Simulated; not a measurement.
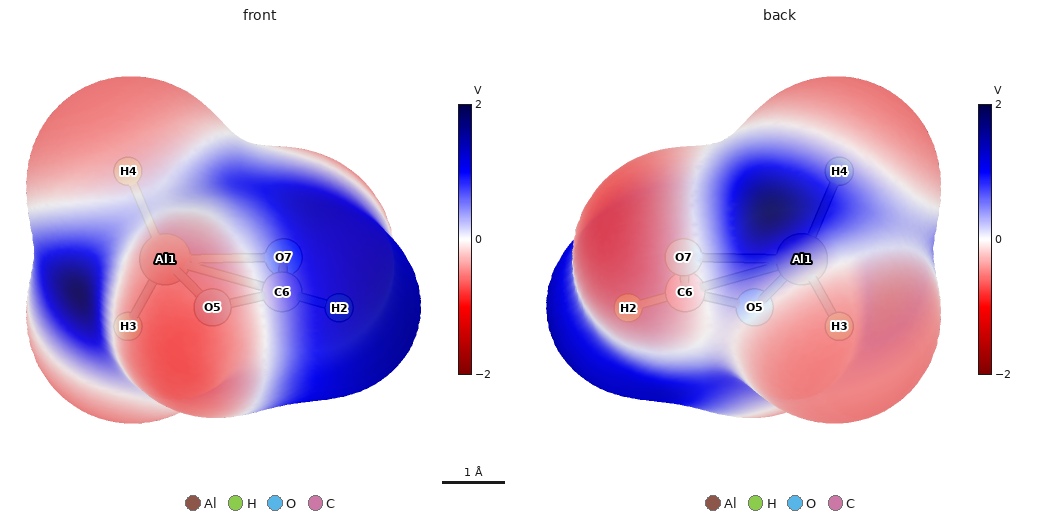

CH3AlO2. The electrostatic potential painted on the density surface at 0.001 e/bohr³, seen from the front and from behind; the colour scale runs from red (negative) to blue (positive).

The product side of a reaction path; geometry: PBE0-D4/def2-TZVP.

Method: RKS PBE0-D4/def2-TZVPP.

```yaml
atoms:
  - { symbol: Al, position_ang: [-0.5253, -0.4583, -0.7779] }
  - { symbol: H, position_ang: [1.1504, 1.0038, 1.7037] }
  - { symbol: H, position_ang: [0.1958, -1.6433, -1.5286] }
  - { symbol: H, position_ang: [-1.9669, 0.0974, -1.0949] }
  - { symbol: O, position_ang: [-0.1529, -0.4657, 1.1071] }
  - { symbol: C, position_ang: [0.5999, 0.5236, 0.8886] }
  - { symbol: O, position_ang: [0.6990, 0.9427, -0.2979] }
```

**Which sites attract a positive test charge, and which a negative one?**

A positive charge is drawn to the negative regions and a negative charge to the positive ones. The most negative region (about −0.7 V) lies over O5 and O7, the most positive (about +1.8 V) over Al1.

The PBE0-D4/def2-TZVPP run behind this (7 atoms in its input) took 2.7 s (wall time) on 2 threads of Arm Neoverse V1. The command was `dft run in.yaml --threads 2 --pin off --events-out ev --progress --plain --max-ram 4352MiB`. The host was shared with other jobs. The program was a development build.
